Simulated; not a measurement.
# NaF (001) on TaC(001): work function and capacitance, part 3 of 6

How does NaF (001) on TaC(001) act as a gate dielectric or work-function layer?

Plane-wave DFT, PBE, built-in PAW.

So far, work function, upper face (eV): step 2 (the bare metal) 3.69; step 3 (10 atoms, units 1) 1.41.

### Step 6. Field on, atoms free, 10 atoms, units 1, field 0.1 V/Å

Now the atoms may follow the field. A weak field makes forces of meV/Å to tens of meV/Å, so the force tolerance is set well below the usual one.

input.yaml reads:

```yaml
crystal:
  lattice:
    - [3.2739044, 0.0, 0.0]
    - [0.0, 3.2739044, 0.0]
    - [0.0, 0.0, 26.8762579271]
  atoms:
    - { symbol: Ta, position: [0.5, 0.5, 0.3348680469] }
    - { symbol: C, position: [0.0, 0.0, 0.3348680469] }
    - { symbol: Ta, position: [0.0, 0.0, 0.4153946086] }
    - { symbol: C, position: [0.5, 0.5, 0.4153946086] }
    - { symbol: Ta, position: [0.5, 0.5, 0.4961748983] }
    - { symbol: C, position: [0.0, 0.0, 0.4983514055] }
    - { symbol: Ta, position: [0.0, 0.0, 0.5755614873] }
    - { symbol: C, position: [0.5, 0.5, 0.5801479444] }
    - { symbol: Na, position: [0.5, 0.5, 0.6725052233] }
    - { symbol: F, position: [0.0, 0.0, 0.6700284988] }
kpoints:
  mp_grid: { grid: [10, 10, 1] }
hamiltonian:
  xc: pbe
scf:
  occupations: { method: fermi_dirac, width: 0.1 }
  convergence: { dr2_threshold: 1.0e-10 }
efield:
  axis: 3
  dipole_correction: true
  ramp_position: 0.97
  ramp_width: 0.06
  amplitude: 0.1
relax:
  f_tol: 0.001
  max_steps: 60
  constraints: [{ sites: [0, 1, 2, 3] }]
output:
  write_potential: true
  write_density: true
  volumetric_format: npy
```

On the command line:

```
dft run input.yaml --threads 4 --pin off --max-ram 12288MiB --backend cpu --events-out ev --progress --plain --runs-dir out
```

Numbers of over 12 decimals in the logs are rounded to 6 here.

The program printed:

```text
[...]
Crystal: 10 atoms, lattice volume = 288.072 Å³
Basis set: ecut = 420 eV, 5681 PW (Γ), exchange–correlation on 48×48×360 points (8 copies of the dense FFT grid, shifted against one another)
Bands: 52, of which v1, the nominal top of the filled ones, is band 42 counted from 1 (41 counted from 0)
Symmetry: 8 space group operations
[...]
k-points: 21 of 100
[...]
SCF iter   1: F=—  HF=-43042.531813 eV  |F-HF|=—  |Δ(HF+E_count)|=         —  Δρ=9.49e-2  dr2=4.51e1  ethr=3.10e-3  p=0.073 e·Å  D=4.57e-2 V/Å  ΔV_dip=-1.23 eV  dr2_dipole=9.69e-1  V_vac-E_F(+/−)=7.43/6.20 eV  ⟨swp⟩=10.0  Hψ=5195  notcnv=0  defer=1
[...]
SCF iter  16: F=-43032.134615 eV  HF=-43032.134615 eV  |F-HF|=9.46e-11  |Δ(HF+E_count)|=  6.55e-11  Δρ=7.64e-8  dr2=2.98e-11  ethr=1.00e-12  p=0.193 e·Å  D=1.21e-1 V/Å  ΔV_dip=-3.26 eV  dr2_dipole=3.14e-12  V_vac-E_F(+/−)=1.89/2.70 eV  ⟨swp⟩=9.9  Hψ=7012  notcnv=0
SCF 1 converged in 16 iterations: F = -43032.134615 eV  dr2 = 2.98e-11
[...]
relax step   1: F+E_penalty+E_count = -43032.13461511 eV  Δ(F+E_penalty+E_count) = +0.000e0 eV  max|allowed force component| = 5.413e-3 eV/Å  Δτ_max = 0.0000 Å  (16 SCF iters, accepted)
[...]
SCF iter   6: F=-43032.134622 eV  HF=-43032.134622 eV  |F-HF|=5.09e-11  |Δ(HF+E_count)|=  5.53e-10  Δρ=1.08e-7  dr2=5.16e-11  ethr=1.00e-12  p=0.193 e·Å  D=1.21e-1 V/Å  ΔV_dip=-3.26 eV  dr2_dipole=1.54e-12  V_vac-E_F(+/−)=1.89/2.70 eV  ⟨swp⟩=7.2  Hψ=7004  notcnv=0
SCF 2 converged in 6 iterations: F = -43032.134622 eV  dr2 = 5.16e-11
relax step   2: F+E_penalty+E_count = -43032.13462249 eV  Δ(F+E_penalty+E_count) = -7.381e-6 eV  max|allowed force component| = 4.534e-3 eV/Å  Δτ_max = 0.0010 Å  (6 SCF iters, accepted)
SCF iter   1: F=—  HF=-43032.134815 eV  |F-HF|=—  |Δ(HF+E_count)|=         —  Δρ=4.62e-5  dr2=2.47e-5  ethr=1.11e-7  p=0.193 e·Å  D=1.21e-1 V/Å  ΔV_dip=-3.26 eV  dr2_dipole=1.19e-5  V_vac-E_F(+/−)=1.89/2.70 eV  ⟨swp⟩=2.8  Hψ=1922  notcnv=0  defer=3
[...]
SCF iter   7: F=-43032.134624 eV  HF=-43032.134624 eV  |F-HF|=4.37e-11  |Δ(HF+E_count)|=  1.67e-10  Δρ=3.29e-8  dr2=1.91e-11  ethr=1.00e-12  p=0.193 e·Å  D=1.22e-1 V/Å  ΔV_dip=-3.27 eV  dr2_dipole=4.86e-12  V_vac-E_F(+/−)=1.89/2.70 eV  ⟨swp⟩=8.3  Hψ=6143  notcnv=0
SCF 3 converged in 7 iterations: F = -43032.134624 eV  dr2 = 1.91e-11
relax step   3: F+E_penalty+E_count = -43032.13462411 eV  Δ(F+E_penalty+E_count) = -1.619e-6 eV  max|allowed force component| = 2.766e-3 eV/Å  Δτ_max = 0.0015 Å  (7 SCF iters, accepted)
SCF iter   1: F=—  HF=-43032.134803 eV  |F-HF|=—  |Δ(HF+E_count)|=         —  Δρ=1.20e-5  dr2=7.76e-7  ethr=9.32e-9  p=0.193 e·Å  D=1.22e-1 V/Å  ΔV_dip=-3.27 eV  dr2_dipole=2.47e-7  V_vac-E_F(+/−)=1.89/2.70 eV  ⟨swp⟩=2.2  Hψ=2255  notcnv=0  defer=3
[...]
SCF iter   6: F=-43032.134625 eV  HF=-43032.134625 eV  |F-HF|=4.37e-11  |Δ(HF+E_count)|=  2.33e-10  Δρ=6.26e-8  dr2=2.64e-11  ethr=1.00e-12  p=0.193 e·Å  D=1.22e-1 V/Å  ΔV_dip=-3.27 eV  dr2_dipole=1.22e-11  V_vac-E_F(+/−)=1.89/2.70 eV  ⟨swp⟩=8.5  Hψ=6127  notcnv=0
SCF 4 converged in 6 iterations: F = -43032.134625 eV  dr2 = 2.64e-11
relax step   4: F+E_penalty+E_count = -43032.13462461 eV  Δ(F+E_penalty+E_count) = -5.039e-7 eV  max|allowed force component| = 7.814e-4 eV/Å  Δτ_max = 0.0002 Å  (6 SCF iters, accepted)
[...]
SCF converged after 6 iterations
Free energy (F): -43032.134625 eV
[...]
Internal energy: -43032.009597 eV  (E = F + TS)
E sigma→0 (E₀):  -43032.072111 eV
Entropy (-TS):   -0.125028 eV (-12.503 meV/atom)
Fermi energy:    5.322255 eV
Dipole field:    D = 0.121535 V/Å  (p = 0.193482 e·Å, saw-weighted, corrected)
Work function:   not extracted (applied field tilts the vacuum); planar V_es + V_field profile in the machine report
[...]
--- Forces (eV/Å), atoms counted from 1 ---
  atom   1  Ta     0.00000000     0.00000000     2.41922709
  atom   2  C     -0.00000000     0.00000000    -1.75802150
  atom   3  Ta    -0.00000000     0.00000000     1.05400187
  atom   4  C      0.00000000     0.00000000    -1.71509221
  atom   5  Ta    -0.00000000     0.00000000     0.00006573
  atom   6  C      0.00000000     0.00000000    -0.00078144
  atom   7  Ta     0.00000000     0.00000000     0.00066633
  atom   8  C      0.00000000     0.00000000    -0.00010635
  atom   9  Na    -0.00000000     0.00000000    -0.00009458
  atom  10  F      0.00000000     0.00000000     0.00011269
  max |Σ_I F_I| component: 2.24e-5 eV/Å
--- Band table (eV; the first three rows and the last of 21) ---
  k-point 0: bands = [... 38 lower, 3.2346, 3.4124, 3.4124, 4.1351, 4.5258, 4.5258, 5.3940, 5.4113, ... 6 higher]
  k-point 1: bands = [... 38 lower, 3.0998, 3.3946, 3.6529, 3.7625, 4.0682, 4.8615, 5.0112, 5.2679, ... 6 higher]
  k-point 2: bands = [... 38 lower, 2.3421, 2.5489, 4.0788, 4.4665, 4.8064, 5.0046, 5.3758, 5.5040, ... 6 higher]
  k-point 20: bands = [... 38 lower, 3.2502, 3.2502, 3.4580, 3.6120, 5.4959, 5.4959, 7.4693, 7.6494, ... 6 higher]
--- Relaxed structure (4 steps of the walk, 4 accepted, 0 SCFs on fresh bases) ---
  F+E_penalty+E_count = -43032.13462461 eV   max|allowed force component| = 7.814e-4 eV/Å
  atoms:
    - { symbol: Ta, position: [0.5, 0.5, 0.334868] }
    - { symbol: C, position: [0.0, 0.0, 0.334868] }
    - { symbol: Ta, position: [0.0, 0.0, 0.415395] }
    - { symbol: C, position: [0.5, 0.5, 0.415395] }
    - { symbol: Ta, position: [0.5, 0.5, 0.496194] }
    - { symbol: C, position: [0, 0.0, 0.498362] }
    - { symbol: Ta, position: [0, 0.0, 0.575581] }
    - { symbol: C, position: [0.5, 0.5, 0.580159] }
    - { symbol: Na, position: [0.5, 0.5, 0.672535] }
    - { symbol: F, position: [0, 0.0, 0.669950] }
```

Wall time 36 s (4 threads of Arm Neoverse V1, shared host); peak memory 0.73 GiB.

No atom moved by 0.005 Å in the relaxation.

This step gave:

- energy at zero smearing: -43032.0721 eV
- dipole along the normal: 0.1935 e·Å

The relaxation took 4 steps and lowered the energy by 9.5e-6 eV; the largest force on the free atoms ends at 7.8e-4 eV/Å.

The dipole is 0.193 e·Å.

### Step 7. Relaxing in the field, 10 atoms, units 1, field -0.1 V/Å

The opposite sign, again from the field-free geometry; the difference of the two cancels what relaxes without a field.

Edit input.yaml of step 6 so:

```diff
@@ -28,3 +28,3 @@
   ramp_width: 0.06
-  amplitude: 0.1
+  amplitude: -0.1
 relax:
```

The program printed:

```text
[...]
Crystal: 10 atoms, lattice volume = 288.072 Å³
Basis set: ecut = 420 eV, 5681 PW (Γ), exchange–correlation on 48×48×360 points (8 copies of the dense FFT grid, shifted against one another)
Bands: 52, of which v1, the nominal top of the filled ones, is band 42 counted from 1 (41 counted from 0)
Symmetry: 8 space group operations
[...]
k-points: 21 of 100
[...]
SCF iter   1: F=—  HF=-43042.537991 eV  |F-HF|=—  |Δ(HF+E_count)|=         —  Δρ=9.49e-2  dr2=4.51e1  ethr=3.10e-3  p=-0.073 e·Å  D=-4.57e-2 V/Å  ΔV_dip=1.23 eV  dr2_dipole=8.49e-1  V_vac-E_F(+/−)=6.21/7.46 eV  ⟨swp⟩=10.0  Hψ=5219  notcnv=0  defer=1
[...]
SCF iter  22: F=-43032.112152 eV  HF=-43032.112152 eV  |F-HF|=9.46e-11  |Δ(HF+E_count)|=  1.67e-10  Δρ=4.53e-8  dr2=5.09e-11  ethr=1.00e-12  p=0.027 e·Å  D=1.67e-2 V/Å  ΔV_dip=-0.45 eV  dr2_dipole=2.83e-11  V_vac-E_F(+/−)=0.99/3.91 eV  ⟨swp⟩=7.2  Hψ=7183  notcnv=0
[...]
SCF 1 converged in 22 iterations: F = -43032.112152 eV  dr2 = 5.09e-11
[...]
relax step   1: F+E_penalty+E_count = -43032.11215180 eV  Δ(F+E_penalty+E_count) = +0.000e0 eV  max|allowed force component| = 1.383e-2 eV/Å  Δτ_max = 0.0000 Å  (22 SCF iters, accepted)
[...]
SCF iter   8: F=-43032.112201 eV  HF=-43032.112201 eV  |F-HF|=1.24e-10  |Δ(HF+E_count)|=  3.86e-10  Δρ=6.46e-8  dr2=4.08e-11  ethr=1.00e-12  p=0.026 e·Å  D=1.61e-2 V/Å  ΔV_dip=-0.43 eV  dr2_dipole=2.00e-12  V_vac-E_F(+/−)=1.00/3.91 eV  ⟨swp⟩=9.4  Hψ=6747  notcnv=0
[...]
SCF 2 converged in 8 iterations: F = -43032.112201 eV  dr2 = 4.08e-11
relax step   2: F+E_penalty+E_count = -43032.11220105 eV  Δ(F+E_penalty+E_count) = -4.925e-5 eV  max|allowed force component| = 1.063e-2 eV/Å  Δτ_max = 0.0022 Å  (8 SCF iters, accepted)
SCF iter   1: F=—  HF=-43032.112593 eV  |F-HF|=—  |Δ(HF+E_count)|=         —  Δρ=2.96e-4  dr2=6.33e-4  ethr=9.64e-6  p=0.026 e·Å  D=1.61e-2 V/Å  ΔV_dip=-0.43 eV  dr2_dipole=1.68e-4  V_vac-E_F(+/−)=1.00/3.91 eV  ⟨swp⟩=2.9  Hψ=1870  notcnv=0  defer=3
[...]
SCF iter  10: F=-43032.112247 eV  HF=-43032.112247 eV  |F-HF|=1.46e-11  |Δ(HF+E_count)|=   1.14e-9  Δρ=9.38e-8  dr2=6.19e-11  ethr=1.00e-12  p=0.023 e·Å  D=1.44e-2 V/Å  ΔV_dip=-0.39 eV  dr2_dipole=6.90e-17  V_vac-E_F(+/−)=1.05/3.91 eV  ⟨swp⟩=9.1  Hψ=6658  notcnv=0
[...]
SCF 3 converged in 10 iterations: F = -43032.112247 eV  dr2 = 6.19e-11
relax step   3: F+E_penalty+E_count = -43032.11224699 eV  Δ(F+E_penalty+E_count) = -4.594e-5 eV  max|allowed force component| = 2.203e-2 eV/Å  Δτ_max = 0.0105 Å  (10 SCF iters, accepted)
[...]
relax step   4: F+E_penalty+E_count = -43032.11225873 eV  Δ(F+E_penalty+E_count) = -1.175e-5 eV  max|allowed force component| = 5.556e-3 eV/Å  Δτ_max = 0.0020 Å  (8 SCF iters, accepted)
[...]
relax step   5: F+E_penalty+E_count = -43032.11226149 eV  Δ(F+E_penalty+E_count) = -2.755e-6 eV  max|allowed force component| = 2.732e-3 eV/Å  Δτ_max = 0.0011 Å  (7 SCF iters, accepted)
SCF iter   1: F=—  HF=-43032.112542 eV  |F-HF|=—  |Δ(HF+E_count)|=         —  Δρ=1.11e-5  dr2=5.53e-7  ethr=4.75e-9  p=0.023 e·Å  D=1.44e-2 V/Å  ΔV_dip=-0.39 eV  dr2_dipole=1.50e-7  V_vac-E_F(+/−)=1.05/3.91 eV  ⟨swp⟩=2.0  Hψ=2266  notcnv=0  defer=3
[...]
SCF iter   7: F=-43032.112262 eV  HF=-43032.112262 eV  |F-HF|=1.46e-10  |Δ(HF+E_count)|=  2.91e-10  Δρ=7.27e-8  dr2=8.83e-11  ethr=1.00e-12  p=0.023 e·Å  D=1.44e-2 V/Å  ΔV_dip=-0.39 eV  dr2_dipole=6.01e-11  V_vac-E_F(+/−)=1.05/3.91 eV  ⟨swp⟩=8.5  Hψ=6208  notcnv=0
[...]
SCF 6 converged in 7 iterations: F = -43032.112262 eV  dr2 = 8.83e-11
relax step   6: F+E_penalty+E_count = -43032.11226181 eV  Δ(F+E_penalty+E_count) = -3.201e-7 eV  max|allowed force component| = 5.397e-5 eV/Å  Δτ_max = 0.0001 Å  (7 SCF iters, accepted)
[...]
SCF converged after 7 iterations
Free energy (F): -43032.112262 eV
[...]
Internal energy: -43031.986060 eV  (E = F + TS)
E sigma→0 (E₀):  -43032.049161 eV
Entropy (-TS):   -0.126202 eV (-12.620 meV/atom)
Fermi energy:    5.240905 eV
Dipole field:    D = 0.014363 V/Å  (p = 0.022866 e·Å, saw-weighted, corrected)
Work function:   not extracted (applied field tilts the vacuum); planar V_es + V_field profile in the machine report
[...]
--- Forces (eV/Å), atoms counted from 1 ---
  atom   1  Ta     0.00000000     0.00000000     2.40609899
  atom   2  C      0.00000000     0.00000000    -1.74173553
  atom   3  Ta     0.00000000     0.00000000     1.04522453
  atom   4  C      0.00000000     0.00000000    -1.70973470
  atom   5  Ta    -0.00000000     0.00000000     0.00005397
  atom   6  C     -0.00000000     0.00000000     0.00000281
  atom   7  Ta    -0.00000000     0.00000000     0.00002001
  atom   8  C     -0.00000000     0.00000000    -0.00001669
  atom   9  Na    -0.00000000     0.00000000    -0.00001228
  atom  10  F      0.00000000     0.00000000    -0.00000978
  max |Σ_I F_I| component: 1.09e-4 eV/Å
--- Band table (eV; the first three rows and the last of 21) ---
  k-point 0: bands = [... 38 lower, 3.1516, 3.3305, 3.3305, 4.0520, 4.4484, 4.4484, 5.2345, 5.3327, ... 6 higher]
  k-point 1: bands = [... 38 lower, 3.0181, 3.3162, 3.5731, 3.6819, 3.9876, 4.7824, 4.9313, 5.1737, ... 6 higher]
  k-point 2: bands = [... 38 lower, 2.2606, 2.4682, 3.9984, 4.3853, 4.7328, 4.9237, 5.2983, 5.4184, ... 6 higher]
  k-point 20: bands = [... 38 lower, 3.1735, 3.1735, 3.3783, 3.5371, 5.4155, 5.4155, 7.3957, 7.5664, ... 6 higher]
--- Relaxed structure (6 steps of the walk, 6 accepted, 0 SCFs on fresh bases) ---
  F+E_penalty+E_count = -43032.11226181 eV   max|allowed force component| = 5.397e-5 eV/Å
  atoms:
    - { symbol: Ta, position: [0.5, 0.5, 0.334868] }
    - { symbol: C, position: [0.0, 0.0, 0.334868] }
    - { symbol: Ta, position: [0.0, 0.0, 0.415395] }
    - { symbol: C, position: [0.5, 0.5, 0.415395] }
    - { symbol: Ta, position: [0.5, 0.5, 0.496194] }
    - { symbol: C, position: [0, 0.0, 0.498366] }
    - { symbol: Ta, position: [0, 0.0, 0.575624] }
    - { symbol: C, position: [0.5, 0.5, 0.580144] }
    - { symbol: Na, position: [0.5, 0.5, 0.672557] }
    - { symbol: F, position: [0, 0.0, 0.669531] }
```

The job ended after 56 s (4 threads; peak memory 0.73 GiB; 3.6 min of CPU time).

Step by step:

| step | energy less that of the first step (eV) | largest force component (eV/Å) |
| --- | --- | --- |
| 1 | 0.0000 | 0.0138 |
| 2 | 0.0000 | 0.0106 |
| 3 | -0.0001 | 0.0220 |
| 4 | -0.0001 | 0.0056 |
| 5 | -0.0001 | 0.0027 |
| 6 | -0.0001 | 0.0001 |

Forces are held to the 8 operations that the run works with; a distortion that breaks them can't arise in this run.

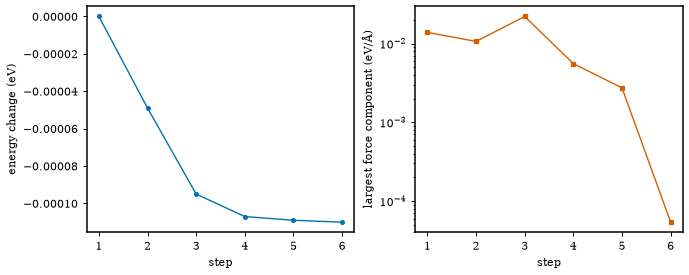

Energy and largest force along the relaxation.

The atoms that moved most (Å):

| atom | dx | dy | dz | length |
| --- | --- | --- | --- | --- |
| F10 | 0.000 | 0.000 | -0.013 | 0.013 |

The relaxed structure:

```cif
data_structure
_symmetry_space_group_name_H-M 'P 1'
_symmetry_Int_Tables_number 1
_cell_length_a 3.2739
_cell_length_b 3.2739
_cell_length_c 26.8763
_cell_angle_alpha 90.000
_cell_angle_beta 90.000
_cell_angle_gamma 90.000
_cell_volume 288.07
loop_
_atom_site_label
_atom_site_type_symbol
_atom_site_fract_x
_atom_site_fract_y
_atom_site_fract_z
_atom_site_occupancy
Ta1 Ta 0.50000 0.50000 0.33487 1
C2 C 0.00000 0.00000 0.33487 1
Ta3 Ta 0.00000 0.00000 0.41539 1
C4 C 0.50000 0.50000 0.41539 1
Ta5 Ta 0.50000 0.50000 0.49619 1
C6 C 0.00000 0.00000 0.49837 1
Ta7 Ta 0.00000 0.00000 0.57562 1
C8 C 0.50000 0.50000 0.58014 1
Na9 Na 0.50000 0.50000 0.67256 1
F10 F 0.00000 0.00000 0.66953 1
```

This step gave:

```
energy at zero smearing : -43032.0492 eV
dipole along the normal : 0.02287 e·Å
```

The relaxation took 6 steps and lowered the energy by 1.1e-4 eV; the largest force on the free atoms ends at 5.4e-5 eV/Å.

The dipole is 0.0229 e·Å.

(Continued in part 4 of 6.)

[Logs are printed without paths, hosts, clocks, repeated set-up lines and the standing remarks that a program may print on its own settings, such as how far it seeks lower states.]

[Hosts, paths, dates, database ids (printed as entryN), source tags and the programs' standing remarks are cut or masked in the printed files.]

[Maps of the electrostatic potential energy from the program leave out the sawtooth potential of an applied field or a dipole correction, so their vacuum need not be flat; planar profiles and work functions include it.]
